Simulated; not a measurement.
# Mg3H: one candidate structure, part 2 of 2

Aim: relax Mg3H from this start, RuBr3 type (P6_3/mcm, No. 193), and see where it ends.

DFT PBE, scalar-relativistic, plane waves, PAW.

**4. Relaxing cell and atoms**

input.yaml reads:

```yaml
crystal:
  lattice:
    - [5.5545927676, 0.0, 0.0]
    - [-2.7772963838, 4.8104184444, 0.0]
    - [0.0, 0.0, 5.1793321328]
  atoms:
    - { symbol: Mg, position: [0.3356565599, 0.3356565599, 0.25] }
    - { symbol: Mg, position: [0.0, 0.3356565599, 0.75] }
    - { symbol: Mg, position: [0.6643434401, 0.0, 0.25] }
    - { symbol: Mg, position: [0.6643434401, 0.6643434401, 0.75] }
    - { symbol: Mg, position: [0.0, 0.6643434401, 0.25] }
    - { symbol: Mg, position: [0.3356565599, 0.0, 0.75] }
    - { symbol: H, position: [0.0, 0.0, 0.0] }
    - { symbol: H, position: [0.0, 0.0, 0.5] }
basis:
  ecutwfc: 420
kpoints:
  mp_grid: { grid: [12, 12, 8] }
hamiltonian:
  xc: pbe
scf:
  occupations: { method: gaussian, width: 0.1 }
output:
  forces: true
  stress: true
  eigenvalues: true
relax:
  adjacent_minimum: "off"
  f_tol: 0.01
  max_steps: 80
  cell: { stress_tol: 0.05 }
```

Launch:

```bash
dft run input.yaml --threads 1 --pin off --max-ram 2560MiB --backend cpu --events-out ev --progress --plain --runs-dir out
```

What it wrote:

```text
Warning: RAYON_NUM_THREADS=1 ignored (pool sized by the plan → 1); use --threads N
Engine: dft, aarch64-unknown-linux-gnu
Pseudopotentials: kind: paw
Pseudopotential: Mg, paw, valence charge 10, recommended cutoff 420 eV (normal), Mg.paw
Pseudopotential: H, paw, valence charge 1, recommended cutoff 420 eV (normal), H.paw
Functional definition: PBE
  parameter kappa = 0.804
  parameter beta = 0.06672455060314922
  exchange = pbe_x(kappa = kappa, mu = beta*pi^2/3)
  correlation = pbe_c(beta = beta)
Crystal: 8 atoms, lattice volume = 138.391 Å³
Basis set: ecut = 420 eV, 2741 PW (Γ), exchange–correlation on 80×80×72 points (8 copies of the dense FFT grid, shifted against one another)
Bands: 39, of which v1, the nominal top of the filled ones, is band 31 counted from 1 (30 counted from 0)
Symmetry: 24 space group operations
Space group: P63/mcm (ITA 193), of the structure as read, at distance tolerance 5.2e-5 Å
k-points: 95 of 1152
Non-local potential: Mg, projectors of the file, l = 0: 3, l = 1: 2, l = 2: 1
Non-local potential: H, projectors of the file, l = 0: 2, l = 1: 1
PAW form: soft (Blöchl's): semilocal exchange-correlation on the pseudo side does not see the compensation charge
PAW one-centre angular grid: Mg, 110 points (default); XC on 64 Gauss nodes
PAW one-centre angular grid: H, 110 points (default); XC on 64 Gauss nodes
Initial density: superposition of atomic densities (neutral atoms: chi_scale 0, normalization atom), corrected by the library's trained network
Initial wavefunctions: pseudopotential atomic-orbital guess
Functional: x = pbe(κ = 0.804, μ = 0.2195149727645171), c = pbe(β = 0.06672455060314922)
SCF iter   1: F=—  HF=-11574.020430 eV  |F-HF|=—  |Δ(HF+E_count)|=         —  Δρ=1.57e-3  dr2=8.69e-3  ethr=1.77e-3  ⟨swp⟩=10.2  Hψ=19208  notcnv=0  defer=14
preconditioner: auto → Kerker (q_TF=auto, 2.387 Å⁻¹)  [metal: Δε(μ)=0.021 eV  Ē_g=6.121 eV  σ=0.100 eV  W_gap=0.12  n_scr=26 (ndim 8)  ℏωp=11.8 eV  f_vac=0.000  D(μ)=2.86/eV (n_scr^D=20)]
SCF iter   2: F=—  HF=-11574.019577 eV  |F-HF|=—  |Δ(HF+E_count)|=   8.53e-4  Δρ=1.05e-3  dr2=4.24e-3  ethr=1.40e-5  ⟨swp⟩=1.0  Hψ=4470  notcnv=0  defer=18
SCF iter   3: F=—  HF=-11574.018653 eV  |F-HF|=—  |Δ(HF+E_count)|=   9.24e-4  Δρ=1.67e-4  dr2=1.59e-4  ethr=6.83e-6  ⟨swp⟩=2.0  Hψ=4007  notcnv=0  defer=18
SCF iter   4: F=—  HF=-11574.018608 eV  |F-HF|=—  |Δ(HF+E_count)|=   4.49e-5  Δρ=4.30e-5  dr2=2.61e-6  ethr=2.57e-7  ⟨swp⟩=2.0  Hψ=4134  notcnv=0  defer=18
SCF iter   5: F=—  HF=-11574.018609 eV  |F-HF|=—  |Δ(HF+E_count)|=   1.16e-6  Δρ=1.27e-5  dr2=1.93e-7  ethr=4.22e-9  ⟨swp⟩=3.0  Hψ=6609  notcnv=0  defer=18
SCF iter   6: F=-11574.018609 eV  HF=-11574.018609 eV  |F-HF|=1.04e-8  |Δ(HF+E_count)|=   3.37e-8  Δρ=3.98e-6  dr2=1.72e-8  ethr=1.61e-10  ⟨swp⟩=8.4  Hψ=14669  notcnv=0
SCF 1 converged in 6 iterations: F = -11574.018609 eV  dr2 = 1.72e-8
relax step   1: F+E_penalty+E_count = -11574.01860891 eV  Δ(F+E_penalty+E_count) = +0.000e0 eV  max|allowed force component| = 3.541e-3 eV/Å  Δτ_max = 0.0000 Å  P = +0.028 GPa  Ω = 138.391 Å³  (6 SCF iters, dr2 threshold 1.00e-7 eV, accepted)
Crystal: 8 atoms, lattice volume = 138.582 Å³
Basis set: ecut = 420 eV, 2765 PW (Γ), exchange–correlation on 80×80×72 points (8 copies of the dense FFT grid, shifted against one another)
Initial density: handed on by an earlier stage of this run
Initial wavefunctions: those handed on with the density
iter 1 solved again at ethr=6.08e-7 eV; its pass at ethr=3.10e-3 eV (dr2=3.77e-4 eV) is discarded
SCF iter   1: F=—  HF=-11574.023829 eV  |F-HF|=—  |Δ(HF+E_count)|=         —  Δρ=4.08e-4  dr2=3.69e-4  ethr=6.08e-7  ⟨swp⟩=1.9  Hψ=19174  notcnv=0
preconditioner: auto → Kerker (q_TF=auto, 2.386 Å⁻¹)  [metal: Δε(μ)=0.004 eV  Ē_g=6.127 eV  σ=0.100 eV  W_gap=0.02  n_scr=26 (ndim 8)  ℏωp=11.8 eV  f_vac=0.000  D(μ)=3.39/eV (n_scr^D=20)]
SCF iter   2: F=—  HF=-11574.023739 eV  |F-HF|=—  |Δ(HF+E_count)|=   8.96e-5  Δρ=2.82e-4  dr2=1.89e-4  ethr=5.96e-7  ⟨swp⟩=1.0  Hψ=3705  notcnv=0
SCF iter   3: F=—  HF=-11574.023703 eV  |F-HF|=—  |Δ(HF+E_count)|=   3.67e-5  Δρ=5.13e-5  dr2=7.46e-6  ethr=3.05e-7  ⟨swp⟩=1.1  Hψ=3714  notcnv=0
SCF iter   4: F=-11574.023701 eV  HF=-11574.023701 eV  |F-HF|=1.39e-8  |Δ(HF+E_count)|=   1.46e-6  Δρ=6.23e-6  dr2=5.61e-8  ethr=8.71e-10  ⟨swp⟩=4.1  Hψ=15179  notcnv=0
SCF 2 converged in 4 iterations: F = -11574.023701 eV  dr2 = 5.61e-8
relax step   2: F+E_penalty+E_count = -11574.02370124 eV  Δ(F+E_penalty+E_count) = -5.092e-3 eV  max|allowed force component| = 1.118e-2 eV/Å  Δτ_max = 0.0003 Å  P = -0.024 GPa  Ω = 138.582 Å³  energy of the carried Pulay correction = -3.732e-5 eV  (4 SCF iters, dr2 threshold 5.40e-7 eV, accepted)
Crystal: 8 atoms, lattice volume = 137.326 Å³
Basis set: ecut = 420 eV, 2693 PW (Γ), exchange–correlation on 80×80×72 points (8 copies of the dense FFT grid, shifted against one another)
iter 1 solved again at ethr=6.25e-7 eV; its pass at ethr=3.10e-3 eV (dr2=3.87e-4 eV) is discarded
SCF iter   1: F=—  HF=-11574.019306 eV  |F-HF|=—  |Δ(HF+E_count)|=         —  Δρ=6.02e-4  dr2=3.78e-4  ethr=6.25e-7  ⟨swp⟩=1.8  Hψ=19938  notcnv=0
preconditioner: auto → Kerker (q_TF=auto, 2.390 Å⁻¹)  [metal: Δε(μ)=0.012 eV  Ē_g=6.140 eV  σ=0.100 eV  W_gap=0.07  n_scr=26 (ndim 8)  ℏωp=11.9 eV  f_vac=0.000  D(μ)=3.45/eV (n_scr^D=20)]
SCF iter   2: F=—  HF=-11574.019248 eV  |F-HF|=—  |Δ(HF+E_count)|=   5.85e-5  Δρ=3.51e-4  dr2=1.79e-4  ethr=6.09e-7  ⟨swp⟩=1.0  Hψ=3705  notcnv=0
SCF iter   3: F=—  HF=-11574.019210 eV  |F-HF|=—  |Δ(HF+E_count)|=   3.77e-5  Δρ=6.17e-5  dr2=6.89e-6  ethr=2.89e-7  ⟨swp⟩=2.0  Hψ=4211  notcnv=0
SCF iter   4: F=—  HF=-11574.019135 eV  |F-HF|=—  |Δ(HF+E_count)|=   7.49e-5  Δρ=7.78e-6  dr2=9.90e-8  ethr=1.83e-10  ⟨swp⟩=4.9  Hψ=15853  notcnv=0
SCF iter   5: F=-11574.019135 eV  HF=-11574.019135 eV  |F-HF|=4.59e-9  |Δ(HF+E_count)|=   2.77e-8  Δρ=2.82e-6  dr2=1.49e-8  ethr=1.60e-10  ⟨swp⟩=2.0  Hψ=11626  notcnv=0
SCF 3 converged in 5 iterations: F = -11574.019135 eV  dr2 = 1.49e-8
relax step   3: F+E_penalty+E_count = -11574.01913486 eV  Δ(F+E_penalty+E_count) = +4.566e-3 eV  max|allowed force component| = 9.090e-2 eV/Å  Δτ_max = 0.0165 Å  P = +0.336 GPa  Ω = 137.326 Å³  energy of the carried Pulay correction = +2.014e-4 eV  (5 SCF iters, dr2 threshold 1.13e-7 eV, rejected (line search))
Crystal: 8 atoms, lattice volume = 138.568 Å³
iter 1 solved again at ethr=4.38e-7 eV; its pass at ethr=3.10e-3 eV (dr2=2.72e-4 eV) is discarded
SCF iter   1: F=—  HF=-11574.024755 eV  |F-HF|=—  |Δ(HF+E_count)|=         —  Δρ=5.21e-4  dr2=2.62e-4  ethr=4.38e-7  ⟨swp⟩=2.3  Hψ=18932  notcnv=0
preconditioner: auto → Kerker (q_TF=auto, 2.386 Å⁻¹)  [metal: Δε(μ)=0.018 eV  Ē_g=6.122 eV  σ=0.100 eV  W_gap=0.10  n_scr=26 (ndim 8)  ℏωp=11.8 eV  f_vac=0.000  D(μ)=3.45/eV (n_scr^D=20)]
SCF iter   2: F=—  HF=-11574.024714 eV  |F-HF|=—  |Δ(HF+E_count)|=   4.10e-5  Δρ=3.00e-4  dr2=1.24e-4  ethr=4.22e-7  ⟨swp⟩=1.0  Hψ=3705  notcnv=0
SCF iter   3: F=—  HF=-11574.024687 eV  |F-HF|=—  |Δ(HF+E_count)|=   2.76e-5  Δρ=5.49e-5  dr2=4.79e-6  ethr=2.00e-7  ⟨swp⟩=2.0  Hψ=4186  notcnv=0
SCF iter   4: F=—  HF=-11574.024626 eV  |F-HF|=—  |Δ(HF+E_count)|=   6.02e-5  Δρ=6.04e-6  dr2=5.71e-8  ethr=7.73e-9  ⟨swp⟩=2.0  Hψ=4232  notcnv=0
SCF iter   5: F=—  HF=-11574.024626 eV  |F-HF|=—  |Δ(HF+E_count)|=   1.62e-8  Δρ=2.60e-6  dr2=1.12e-8  ethr=9.21e-11  ⟨swp⟩=2.0  Hψ=6632  notcnv=0
SCF iter   6: F=—  HF=-11574.024626 eV  |F-HF|=—  |Δ(HF+E_count)|=  8.64e-10  Δρ=8.38e-7  dr2=1.23e-9  ethr=1.81e-11  ⟨swp⟩=2.8  Hψ=6719  notcnv=0
SCF iter   7: F=-11574.024626 eV  HF=-11574.024626 eV  |F-HF|=3.64e-12  |Δ(HF+E_count)|=  1.47e-10  Δρ=1.76e-7  dr2=5.02e-11  ethr=1.00e-12  ⟨swp⟩=3.0  Hψ=14432  notcnv=0
SCF 4 converged in 7 iterations: F = -11574.024626 eV  dr2 = 5.02e-11
relax step   4: F+E_penalty+E_count = -11574.02462646 eV  Δ(F+E_penalty+E_count) = -9.252e-4 eV  max|allowed force component| = 1.909e-3 eV/Å  Δτ_max = 0.0014 Å  P = -0.010 GPa  Ω = 138.568 Å³  energy of the carried Pulay correction = -3.512e-5 eV  (7 SCF iters, accepted)
Initial wavefunctions: pseudopotential atomic-orbital guess (no wavefunctions were taken with the density)
iter 1 solved again at ethr=1.04e-8 eV; its pass at ethr=3.10e-3 eV (dr2=6.48e-6 eV) is discarded
SCF iter   1: F=—  HF=-11574.024744 eV  |F-HF|=—  |Δ(HF+E_count)|=         —  Δρ=5.85e-5  dr2=1.49e-7  ethr=1.04e-8  ⟨swp⟩=3.1  Hψ=27616  notcnv=0
preconditioner: auto → Kerker (q_TF=auto, 2.386 Å⁻¹)  [metal: Δε(μ)=0.019 eV  Ē_g=6.122 eV  σ=0.100 eV  W_gap=0.10  n_scr=26 (ndim 8)  ℏωp=11.8 eV  f_vac=0.000  D(μ)=3.44/eV (n_scr^D=20)]
SCF iter   2: F=—  HF=-11574.024694 eV  |F-HF|=—  |Δ(HF+E_count)|=   4.97e-5  Δρ=2.99e-5  dr2=4.08e-8  ethr=2.40e-10  ⟨swp⟩=2.0  Hψ=6154  notcnv=0
SCF iter   3: F=-11574.024699 eV  HF=-11574.024699 eV  |F-HF|=7.93e-10  |Δ(HF+E_count)|=   4.21e-6  Δρ=5.47e-7  dr2=6.69e-11  ethr=1.00e-12  ⟨swp⟩=4.7  Hψ=16458  notcnv=0
SCF 5 converged in 3 iterations: F = -11574.024699 eV  dr2 = 6.69e-11
relax step   5: F+E_penalty+E_count = -11574.02469851 eV  Δ(F+E_penalty+E_count) = -7.205e-5 eV  max|allowed force component| = 1.904e-3 eV/Å  Δτ_max = 0.0000 Å  P = -0.010 GPa  Ω = 138.568 Å³  stress off target by 3.68e-2 GPa  SCF on the basis re-selected at this cell (its energy is not comparable with the rows above)  (3 SCF iters)
basis re-selected at this cell: Δ(F+E_penalty+E_count) = -7.205e-5 eV, ΔP = +0.000 GPa vs the last step (what re-selecting the basis moved, of the pressure what is left beyond the Pulay correction that the steps carried, after the strain that the cell walked since its last selection, with what the two solves' SCF thresholds leave and, on support functions, any second-order correction that the steps lacked; it is no measure of the basis error at this ecutwfc). This SCF's stress stands 3.68e-2 GPa from its target on what of the cell is left free (relax.cell.stress_tol is 5.00e-2 GPa) and its largest allowed force component is 1.90e-3 eV/Å (relax.f_tol is 1.00e-2 eV/Å): within both
SCF converged after 3 iterations
Free energy (F): -11574.024699 eV
Harris-Foulkes:  -11574.024699 eV  (|F-HF|=7.93e-10)
Internal energy: -11574.007486 eV  (E = F + TS)
E sigma→0 (E₀):  -11574.016092 eV
Entropy (-TS):   -0.017213 eV (-2.152 meV/atom)
Fermi energy:    5.951066 eV
--- Per-component energies (eV) ---
  E_band       = -2136.907860
  E_kinetic    = 477.294091
  E_local      = -9668.331028  (includes V_loc(G=0)·N_el)
  E_nonlocal   = 576.795972
  E_hartree    = 3446.745290
  E_xc         = -189.389497
  E_vxc        = -244.466524  (∫ρ·V_xc dr)
  E_paw        = -1756.465731  (= ΣΔE_a)
  E_vpaw       = -171.689211  (= ΣTr[D̂ρ^β])
  E_aug_tail   = -0.002128  (compensation charges beyond the density's cutoff)
  E_ewald      = -4460.654453
  E_smearing   = -0.017213  (= −TS)
  E_closure    = -0.000000  (closes the sum)
  Σ components = -11574.024699   (vs F -11574.024699, Δ=0.00e0)
--- Forces (eV/Å), atoms counted from 1 ---
  atom   1  Mg     0.00095192     0.00164878     0.00000000
  atom   2  Mg    -0.00095192     0.00164878     0.00000000
  atom   3  Mg    -0.00190385     0.00000000     0.00000000
  atom   4  Mg    -0.00095192    -0.00164878     0.00000000
  atom   5  Mg     0.00095192    -0.00164878     0.00000000
  atom   6  Mg     0.00190385     0.00000000     0.00000000
  atom   7  H     -0.00000000    -0.00000000     0.00000000
  atom   8  H     -0.00000000     0.00000000     0.00000000
  max |Σ_I F_I| component: 3.49e-17 eV/Å
--- Stress (GPa, compression-positive) ---
        0.004000       0.000000       0.000000
       -0.000000       0.004000       0.000000
        0.000000       0.000000      -0.036813
  P = ⅓ Tr σ = -0.0096 GPa (-0.096 kbar)
--- Band table (eV; the first three rows and the last of 95) ---
  k-point 0: bands = ["-70.1853", "-70.1819", "-70.1819", "-70.1819", "-70.1818", "-70.1818", "-36.9588", "-36.9467", "-36.9456", "-36.9406", "-36.9406", "-36.9405", "-36.9405", "-36.9389", "-36.9389", "-36.9378", "-36.9378", "-36.9359", "-36.9342", "-36.9290", "-36.9290", "-36.9237", "-36.9232", "-36.9232", "-2.4077", "1.6525", "2.0974", "4.6674", "4.7714", "4.7714", "5.1110", "5.1110", "5.1804", "6.6158", "9.4993", "9.4993", "9.6034", "9.9572", "9.9572"]
  k-point 1: bands = ["-70.1852", "-70.1821", "-70.1819", "-70.1819", "-70.1818", "-70.1818", "-36.9575", "-36.9463", "-36.9452", "-36.9438", "-36.9438", "-36.9434", "-36.9434", "-36.9364", "-36.9357", "-36.9357", "-36.9351", "-36.9351", "-36.9346", "-36.9287", "-36.9287", "-36.9251", "-36.9234", "-36.9234", "-2.3219", "1.2578", "2.1763", "4.8410", "4.8519", "4.8519", "5.1887", "5.1887", "5.2642", "6.6333", "8.9499", "8.9499", "9.2998", "9.3532", "9.3532"]
  k-point 2: bands = ["-70.1848", "-70.1824", "-70.1819", "-70.1819", "-70.1818", "-70.1818", "-36.9537", "-36.9470", "-36.9470", "-36.9467", "-36.9467", "-36.9451", "-36.9439", "-36.9375", "-36.9359", "-36.9323", "-36.9323", "-36.9319", "-36.9319", "-36.9289", "-36.9281", "-36.9281", "-36.9240", "-36.9240", "-2.0660", "0.4668", "2.4114", "4.5838", "5.0874", "5.0874", "5.4108", "5.4108", "5.5159", "7.4220", "8.0540", "8.0540", "8.2072", "8.4091", "8.4091"]
  k-point 94: bands = ["-70.1825", "-70.1825", "-70.1825", "-70.1825", "-70.1824", "-70.1824", "-36.9491", "-36.9491", "-36.9491", "-36.9491", "-36.9490", "-36.9490", "-36.9321", "-36.9321", "-36.9321", "-36.9321", "-36.9314", "-36.9314", "-36.9304", "-36.9304", "-36.9297", "-36.9297", "-36.9297", "-36.9297", "-0.4146", "-0.4146", "2.4166", "2.4166", "2.4166", "2.4166", "6.8615", "6.8615", "8.2919", "8.2919", "8.2919", "8.2919", "11.3796", "11.3796", "13.0262"]
--- Relaxed structure (4 steps of the walk, 3 accepted, 1 SCFs on fresh bases) ---
  F+E_penalty+E_count = -11574.02469851 eV   max|allowed force component| = 1.904e-3 eV/Å   (the final SCF, on the basis selected at the relaxed cell)
  cell:  # Å, volume = 138.5675 Å³
    - [5.607366224258277, 0.0, 0.0]
    - [-2.8036831121291383, 4.856121598530497, 0.0]
    - [0.0, 0.0, 5.088772608430546]
  atoms:
    - { symbol: Mg, position: [0.335843332098284, 0.33584333209828404, 0.24999999999999997] }
    - { symbol: Mg, position: [2.7755575615628914e-17, 0.33584333209828404, 0.75] }
    - { symbol: Mg, position: [0.6641566679017158, 3.753435057113187e-36, 0.24999999999999997] }
    - { symbol: Mg, position: [0.6641566679017159, 0.664156667901716, 0.75] }
    - { symbol: Mg, position: [1.1102230246251565e-16, 0.664156667901716, 0.24999999999999997] }
    - { symbol: Mg, position: [0.335843332098284, 3.753435057113187e-36, 0.75] }
    - { symbol: H, position: [6.099694308441238e-21, -1.126030517133956e-35, -7.553184656303709e-36] }
    - { symbol: H, position: [6.099694308441245e-21, -1.126030517133956e-35, 0.49999999999999994] }
```

It took 1.9 min on 1 thread of Arm Neoverse V2, shared host; peak memory 0.6 GiB.

Step by step:

| step | E - E(step 1) (eV/cell) | largest force component (eV/Å) | pressure (GPa) | volume (Å³) |
| --- | --- | --- | --- | --- |
| 1 | 0.0000 | 0.0035 | 0.03 | 138.39 |
| 2 | -0.0051 | 0.0112 | -0.02 | 138.58 |
| 3 | -0.0005 | 0.0909 | 0.34 | 137.33 |
| 4 | -0.0060 | 0.0019 | -0.01 | 138.57 |
| 5 | -0.0061 | 0.0019 | -0.01 | 138.57 |

Step 1 is the start. Step 5 repeats the geometry before it on a plane-wave basis chosen anew for that cell, so its energy need not be comparable with the rows above. Step 3 was tried and not accepted.

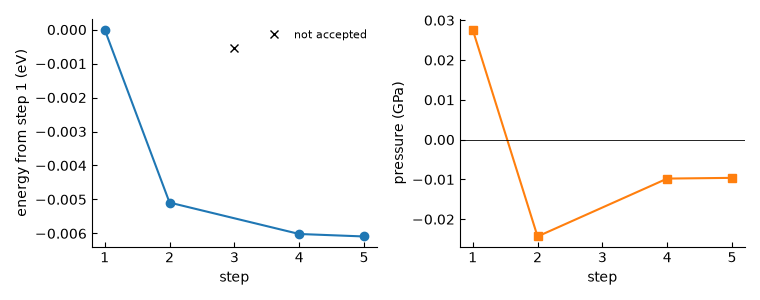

Energy and pressure along the relaxation.

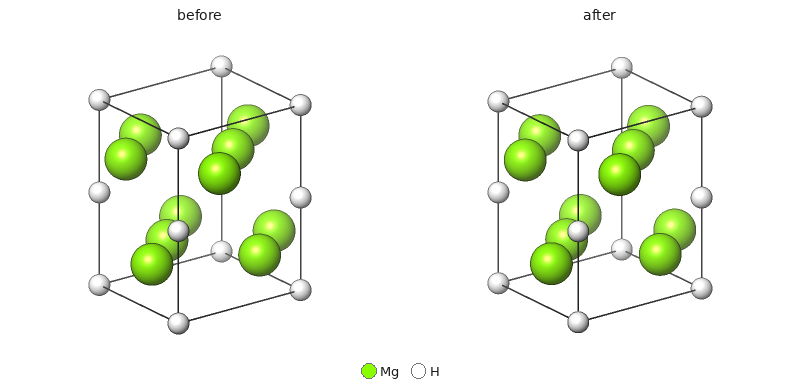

The structure before (left) and after (right) the relaxation, drawn at the same scale.

|  | before | after | change |
| --- | --- | --- | --- |
| a (Å) | 5.555 | 5.607 | +1.0 % |
| b (Å) | 5.555 | 5.607 | +1.0 % |
| c (Å) | 5.179 | 5.089 | -1.7 % |
| volume (Å³/atom) | 17.30 | 17.32 | +0.1 % |
| shortest distance (Å) | 2.270 | 2.273 | +0.1 % |
| space group (0.01 Å) | P6_3/mcm | P6_3/mcm | same |

Forces and stress were held to the start's 24 operations: a distortion of lower symmetry was not tested.

**5. Results**

The summary covers parts 1 to 2. Changes of volume or cell count from the first structure of part 1.

Formation energies count from the elements, computed with the same settings in runs not shown here.

```
                          quantity                                                                       value
                              cell  a = 5.607 Å, b = 5.607 Å, c = 5.089 Å, α = 90.00°, β = 90.00°, γ = 120.00°
                       space group                                                          P6_3/mcm (No. 193)
                            volume                                                               17.32 Å³/atom
                   gap on the mesh                                                                none (metal)
formation energy from the elements                                                              +0.067 eV/atom
```

**Reading.** The space group stayed P6_3/mcm, and from the first guess the volume went from 16.30 to 17.32 Å³/atom. The formation energy of +0.07 eV/atom is positive, so the elements lie lower than this structure; another structure of the compound can lie lower.
